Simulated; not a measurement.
# How fast a defect catches an electron: V_O in MgO

An O vacancy (V_O) in MgO (Fm3̄m), in a supercell of 64 atoms. It takes up an electron and goes from charge +1 to 0, without light: the energy goes into the lattice (PBE curves).

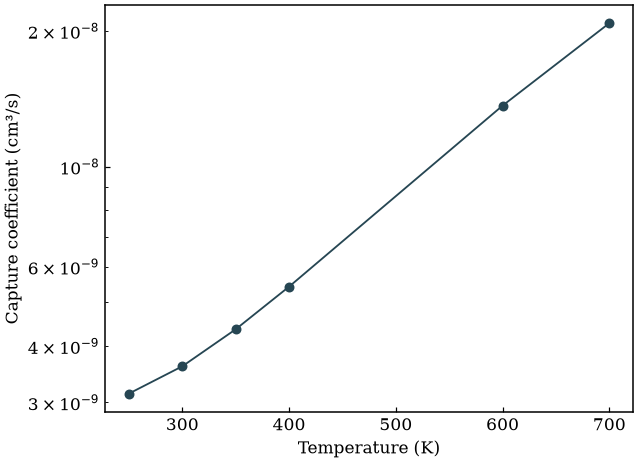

At 300 K the coefficient is 3.6 × 10⁻⁹ cm³/s. With 1 × 10¹⁵ such defects per cm³ a free electron would last about 2.8 × 10⁻⁷ s if nothing else caught it; capture with light isn't counted. From 250 to 700 K it changes by a factor of 6.6, upwards, as is usual for capture by vibrations. The rate allows for one effective coordinate of the defect and for a long-range polar vibration of the host, which can carry much of it. In PBE each capture sets 2.11 eV free, which goes into vibrations; as the gap is too small there, the true figure may well be larger. Such rates depend exponentially on the curves, so errors of a power of ten or more are common, and a semilocal functional misplaces the level.

Values given without a source come from calculations.

Wall times in the study that this comes from, which may hold more runs than are used here, all on 4 threads of AMD EPYC 9R45 (Zen 5), shared host:

| run | level | formula | atoms | charge | k-mesh | cutoff | runs | wall time |
| --- | --- | --- | --- | --- | --- | --- | --- | --- |
| relaxation of atoms | PBE, spin-polarised | Mg32O31 | 63 | +1 | 1×1×1 | 420 eV | 1 | 12 s |
| relaxation of atoms | PBE | Mg32O31 | 63 | 0 | 1×1×1 | 420 eV | 1 | 7.3 s |
| SCF | PBE | MgO | 8 | 0 | 2×2×2 | 420 eV | 1 | 0.21 s |
| SCF and fields at the nuclei, from a saved state | PBE, spin-polarised | Mg32O31 | 63 | +1 | 1×1×1 | 420 eV | 1 | 4.2 s |
| SCF, from a saved state | PBE | Mg32O31 | 63 | 0 | 1×1×1 | 420 eV | 10 | 1.9 to 2.3 s each |
| SCF and bands | PBE | MgO | 8 | 0 | 2×2×2 | 420 eV | 1 | 0.74 s |
| SCF, from a saved state | PBE, spin-polarised | Mg32O31 | 63 | +1 | 1×1×1 | 420 eV | 8 | 3 to 4.7 s each |
| SCF | PBE | Mg32O31 | 63 | 0 | 1×1×1 | 820 eV | 1 | 7 s |
| SCF, from a saved state | PBE | Mg32O31 | 63 | 0 | 1×1×1 | 820 eV | 4 | 5.8 to 7.5 s each |
| SCF and bands | PBE | MgO | 2 | 0 | 11×11×11 | 420 eV | 1 | 0.36 s |
| SCF and states at listed k-points, from a saved state | PBE | MgO | 2 | 0 | 11×11×11 | 420 eV | 1 | 0.21 s |
| capture-carriers (post-processing) | PBE | Mg32O31 | 63 | 0 | – | – | 1 | 0.32 s |

Each time is that of one step. Some steps read the files of earlier runs, which need not all be listed here.
